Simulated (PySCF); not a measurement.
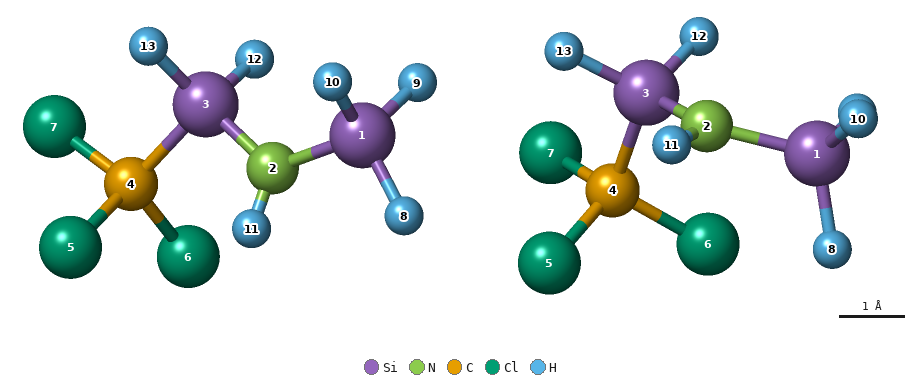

Two geometries of CH6Cl3NSi2, drawn at one scale. One is the start of a relaxation, the other its converged end. The picture is a ball-and-stick view, seen from a free direction.

Level of theory: PBE0-D3(BJ)/def2-SVP geometry optimisation, gas phase (PySCF). 

> Which geometry has the lower energy?

The right one is the relaxed one. The start comes from GFN2-xTB. Its atoms were then displaced at random by about 0.01 Å. The energy falls by 0.315 eV in 19 geometry steps. The atom that moves furthest after the best rigid fit is H11 (1.89 Å). By element the largest moves are H 1.89 Å, Cl 1.05 Å, N 0.96 Å, Si 0.47 Å, C 0.35 Å. Near-neighbour distances that change, for instance: Si1–H10 1.448 → 1.495 Å, Si3–C4 1.886 → 1.924 Å, Si1–H8 1.458 → 1.495 Å, Si1–N2 1.772 → 1.751 Å. Among the angles between lasting bonds that change: N2–Si1–H8 105.1° → 113.0°, N2–Si3–C4 104.4° → 110.8°, H8–Si1–H10 114.0° → 107.8°. Cost: 9.5 min on 1 thread of Intel(R) Xeon(R) Processor @ 2.50GHz (shared host).
